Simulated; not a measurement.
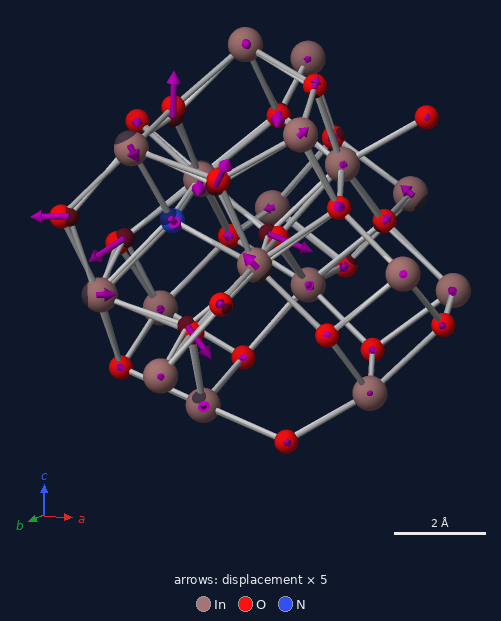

A relaxation of a defect cell of composition In₃₂O₄₈N (cell charge −1). The starting structure is drawn faded, the final one solid; purple arrows show the displacements, 5 times their true length.

Style: ball-and-stick. Shown: the atoms within 5.0 Å of the atom that moves most (axes of the cell of the calculation (origin shifted)), from a free direction.

Theory: DFT, PBEsol, PAW, plane waves. (plane-wave cutoff 420 eV; k-point mesh 1 × 1 × 1; mesh shifted by (0.25, 0.25, 0.25); collinear spin; atoms relaxed in a fixed cell; force threshold 0.03 eV/Å; at most 80 steps)

What happened in the run?

The energy falls by 1.398 eV per cell of the calculation in 6 geometry steps. Largest force component: 1.8 eV/Å at the start, 0.026 eV/Å at the end. The atom that moves furthest is an O atom (0.21 Å along [2 −1 −1]). Largest moves by element: O 0.21 Å, In 0.17 Å, N 0.09 Å. The cell doesn't change. Some distances before and after: In–N 2.368 → 2.165 Å, In–O 2.185 → 2.322 Å, In–O 2.228 → 2.112 Å, In–N 2.421 → 2.310 Å. Bond angles that change, for instance: In–O–In 125.0° → 111.3°, In–O–In 126.4° → 114.4°, In–O–In 125.1° → 114.5°. The run took 7.6 s on 1 × NVIDIA GB200 with 8 threads of Arm Neoverse-V2, peak memory 2.1 GiB.

Limits of the set-up: the cell is charged, on a uniform background, and energies carry no finite-size correction.
